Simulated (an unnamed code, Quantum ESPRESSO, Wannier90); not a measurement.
# Ballistic channels from Wannier functions: straight B chain, spacing 1.55 Å, part 6 of 6

Aim: a Wannier model and the conductance steps that follow from it, for this wire: straight B chain, spacing 1.55 Å.

Quantum ESPRESSO 7.5 and Wannier90 3.1.0; plane-wave DFT, PBE, GBRV ultrasoft pseudopotentials; cross-check by the unnamed code with PAW datasets.

So far. Step 9 (Localisation, bands and conductance): Bands and channels are those of the Wannier model: bands that were not projected, and all outside the frozen window, are missing or only approximate. Step 9 (Localisation, bands and conductance): Disentanglement stopped at its cap on iterations, so these spreads are not final.

### Step 13. Cross-check with the unnamed code

As a check, the same structure is run in the unnamed code.

Level of this step: plane-wave DFT, PBE, unnamed-code PAW (unnamed code).

System of this step: straight B chain, spacing 1.55 Å, 3 periods. The cell holds 3 atoms: 3 B. Cell: a = 8.000 Å, b = 8.000 Å, c = 4.650 Å, α = 90.0°, β = 90.0°, γ = 90.0°. Vacuum lies along a and b. The structure's axis is c.

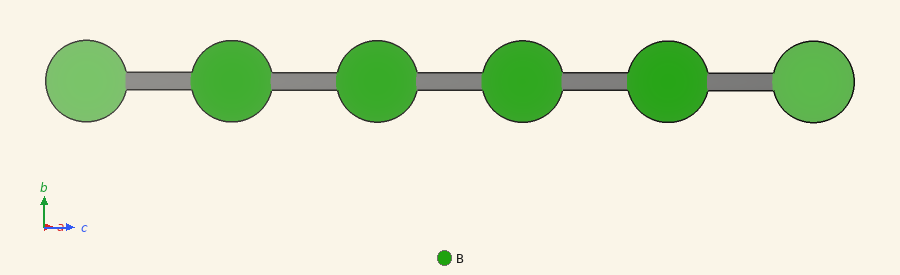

The cell of this step (boron green). Some periodic images of atoms are drawn too.

Contents of input.yaml:

```yaml
crystal:
  lattice:
    - [8.0, 0.0, 0.0]
    - [0.0, 8.0, 0.0]
    - [0.0, 0.0, 4.65]
  atoms:
    - { symbol: B, position: [0.0, 0.0, 0.0] }
    - { symbol: B, position: [0.0, 0.0, 0.3333333333] }
    - { symbol: B, position: [0.0, 0.0, 0.6666666667] }
kpoints:
  mp_grid: { grid: [1, 1, 16] }
hamiltonian:
  xc: pbe
scf:
  occupations: { method: fermi_dirac, width: 0.05 }
  convergence: { dr2_threshold: 1.0e-08 }
output:
  transmission:
    leads: [[0, 0]]
    e_range: [-4.0, 2.0]
    de: 0.05
    kmesh: [1, 1]
    reduced_basis: true
```

Command:

```console
$ dft run input.yaml --threads 4 --pin off --max-ram 12288MiB --backend cpu --events-out ev --progress --plain --runs-dir out
```

Numbers of over 12 decimals in the logs are rounded to 6 here.

The log of the run:

```text
Engine: dft, x86_64-unknown-linux-gnu
Pseudopotentials: kind: paw
Pseudopotential: B, paw, valence charge 3, recommended cutoff 420 eV (normal), B.paw
Functional definition: PBE
  parameter kappa = 0.804
  parameter beta = 0.066725
  exchange = pbe_x(kappa = kappa, mu = beta*pi^2/3)
  correlation = pbe_c(beta = beta)
Crystal: 3 atoms, lattice volume = 297.600 Å³
Basis set: ecut = 420 eV, 5823 PW (Γ)
Bands: 9, of which v1, the nominal top of the filled ones, is band 5 counted from 1 (4 counted from 0)
Symmetry: 48 space group operations
Space group: P4/mmm (ITA 123), of the structure as read, at distance tolerance 6.7e-5 Å
k-points: 9 of 16
Non-local potential: B, projectors of the file, l = 0: 2, l = 1: 2, l = 2: 1
PAW form: soft (Blöchl's): semilocal exchange-correlation on the pseudo side does not see the compensation charge
PAW one-centre angular grid: B, 110 points (default); XC on 64 Gauss nodes
Initial density: superposition of atomic densities (neutral atoms: chi_scale 0, normalization atom), corrected by the library's trained network
Initial wavefunctions: pseudopotential atomic-orbital guess
Functional: x = pbe(κ = 0.804, μ = 0.219515), c = pbe(β = 0.066725)
SCF iter   1: F=—  HF=-462.715184 eV  |F-HF|=—  |Δ(HF+E_count)|=         —  Δρ=2.99e-3  dr2=1.50e-2  ethr=1.77e-3  ⟨swp⟩=4.9  Hψ=554  notcnv=0
preconditioner: auto → LDOS  [insulator: Δε(μ)=0.337 eV  Ē_g=7.981 eV  σ=0.050 eV  W_gap=0.50  n_scr=10 (ndim 8)  ℏωp=6.5 eV  f_vac=0.702  D(μ)=2.54/eV (n_scr^D=8)  ε∞_Penn≈1.7  β→1.0]
SCF iter   2: F=—  HF=-462.721568 eV  |F-HF|=—  |Δ(HF+E_count)|=   6.38e-3  Δρ=4.17e-4  dr2=4.55e-4  ethr=1.67e-4  ⟨swp⟩=3.1  Hψ=257  notcnv=0
SCF iter   3: F=—  HF=-462.721563 eV  |F-HF|=—  |Δ(HF+E_count)|=   5.54e-6  Δρ=6.51e-5  dr2=1.62e-5  ethr=5.06e-6  ⟨swp⟩=2.1  Hψ=157  notcnv=0
SCF iter   4: F=—  HF=-462.721575 eV  |F-HF|=—  |Δ(HF+E_count)|=   1.19e-5  Δρ=1.75e-5  dr2=2.46e-6  ethr=1.80e-7  ⟨swp⟩=2.8  Hψ=124  notcnv=0
SCF iter   5: F=—  HF=-462.721593 eV  |F-HF|=—  |Δ(HF+E_count)|=   1.81e-5  Δρ=3.01e-6  dr2=2.74e-8  ethr=2.73e-8  ⟨swp⟩=2.3  Hψ=121  notcnv=0
SCF iter   6: F=-462.721593 eV  HF=-462.721593 eV  |F-HF|=2.22e-10  |Δ(HF+E_count)|=   3.63e-8  Δρ=2.52e-7  dr2=1.36e-10  ethr=1.11e-10  ⟨swp⟩=5.7  Hψ=367  notcnv=0
SCF 1 converged in 6 iterations: F = -462.721593 eV  dr2 = 1.36e-10
  greatest PAW one-centre occupation: 0.597 electrons in one spin orbital (limit 2), on the B atom at site 2 (counted from 0), in its partial waves of l = 0
transmission: 6 of 36 steps passed
transmission: 12 of 36 steps passed
[...]
transmission: 36 of 36 steps passed
SCF converged after 6 iterations
Free energy (F): -462.721593 eV
Harris-Foulkes:  -462.721593 eV  (|F-HF|=2.22e-10)
Internal energy: -462.703480 eV  (E = F + TS)
E sigma→0 (E₀):  -462.712536 eV
Entropy (-TS):   -0.018113 eV (-6.038 meV/atom)
Fermi energy:    -4.691974 eV
--- Per-component energies (eV) ---
  E_band       = -77.743547
  E_kinetic    = 131.141754
  E_local      = -589.508033  (includes V_loc(G=0)·N_el)
  E_nonlocal   = 40.703755
  E_hartree    = 226.172189
  E_xc         = -88.916417
  E_vxc        = -103.994023  (∫ρ·V_xc dr)
  E_paw        = -236.156026  (= ΣΔE_a)
  E_vpaw       = -8.431506  (= ΣTr[D̂ρ^β])
  E_aug_tail   = -0.000008  (compensation charges beyond the density's cutoff)
  E_ewald      = 53.859306
  E_smearing   = -0.018113  (= −TS)
  E_closure    = 0.000000  (closes the sum)
  Σ components = -462.721593   (vs F -462.721593, Δ=0.00e0)
--- Band table (eV; the first three rows and the last of 9) ---
  k-point 0: bands = ["-12.8064", "-9.1262", "-9.1262", "-5.6294", "-5.6294", "0.0905", "0.8830", "0.8830", "0.8830"]
  k-point 1: bands = ["-12.7897", "-9.4957", "-8.7620", "-5.6034", "-5.6034", "0.1164", "0.1212", "0.1212", "1.6797"]
  k-point 2: bands = ["-12.7397", "-9.8636", "-8.4116", "-5.5252", "-5.5252", "-0.6011", "-0.6011", "0.1942", "1.9128"]
  k-point 8: bands = ["-11.7691", "-11.7691", "-7.2046", "-3.9669", "-3.9669", "-3.9669", "-3.9669", "1.7375", "1.7375"]
--- Transmission ---
  basis      : 561 plane waves across, 6 finite elements along
  points     : 1, standing for a mesh of 1 x 1
  energies   : 121 from -4.000000 to 2.000000 eV about the Fermi level, 0.050000 eV apart; the leads are filled to 0.000000 eV, and channels, transmission and decay are at 0.000000 eV
  crystal 0  : B3, at the sites [0, 0], period 4.6500 Å: whole cells are its period
    offset         : up to 0.0000 Å between an atom of the period and one for which it stands
    channels       : 2.000000e0 a spin
    conductance    : none, the energies end too early or step too widely for 300 K: set another output.transmission.e_range or a lower de, or, where they end at an eighth of basis.ecutwfc, a higher one
```

It took 5.8 s on 4 threads of Intel Xeon Platinum 8488C (Sapphire Rapids), shared host; peak memory 0.46 GiB; 19 s of CPU time.

This step gave:

```
free energy                                : -462.7216 eV
energy at zero smearing                    : -462.7125 eV
smearing term TS                           : 0.01811 eV
Fermi energy                               : -4.692 eV
symmetry operations                        : 48
lead channels at the Fermi level, one spin : 2
```

Per spin. The open channels by energy, zero at the Fermi level:

```
energy (eV)  open channels
    -4.0000              1
    -3.7500              1
    -3.5000              1
    -3.2500              1
    -3.0000              1
    -2.7500              1
    -2.5000              0
    -2.2500              0
    -2.0000              0
    -1.7500              0
    -1.5000              0
    -1.2500              0
    -1.0000              0
    -0.7500              2
    -0.5000              2
    -0.2500              2
     0.0000              2
     0.2500              2
     0.5000              2
     0.7500              2
     1.0000              2
     1.2500              2
     1.5000              2
     1.7500              2
     2.0000              2
```

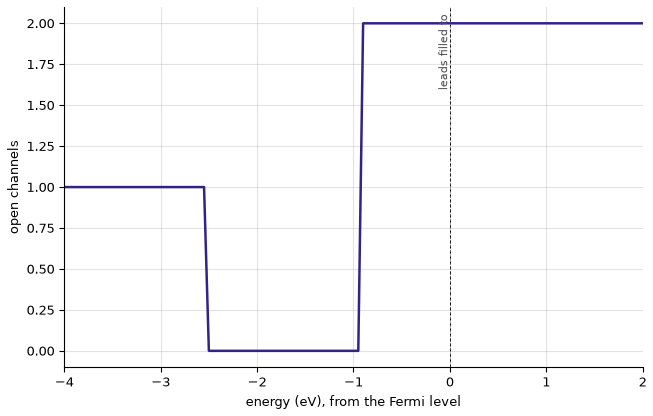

Open channels against energy.

### Step 14. A check by hand

2 channels × 77.48 µS = 155 µS, a two-terminal resistance of 12.906/2 = 6.45 kΩ whatever the wire's length, as long as nothing scatters.

### Step 15. Results

| Quantity | Value |
| --- | --- |
| open channels at the Fermi level, per spin | 2 |
| total spread | 4.69 Å² |
| gauge-invariant spread | 3.68 Å² |
| largest band misfit in the frozen window | 0.00667 eV |
| channels at the Fermi level by the unnamed code | 2 |

In words: The wire offers 2 channels per spin at the Fermi level. Between -4 and 1.5 eV the channel count from Wannier functions equals that from the unnamed code's layer matching at 98 % of the energies; outside the frozen window the Wannier bands are not held to the plane-wave ones. Each plane-wave level in the frozen window has a Wannier level within 0.01 eV; this test doesn't see extra bands that a model may add. Disentanglement stopped at its cap on iterations, so the spreads are not final; the frozen states are kept all the same. The wire is perfect, so the conductance only counts bands: each channel, with its partner of the other spin, carries G₀ = 2e²/h. It was run without spin polarisation, which was not tested.

[Logs are printed without paths, hosts, clocks, repeated set-up lines and the standing remarks that a program may print on its own settings, such as how far it seeks lower states.]

[Hosts, paths, dates, database ids (printed as entryN), source tags and the programs' standing remarks are cut or masked in the printed files.]

[Maps of the electrostatic potential energy from the unnamed code leave out the sawtooth potential of an applied field or a dipole correction, so their vacuum need not be flat; planar profiles and work functions include it.]
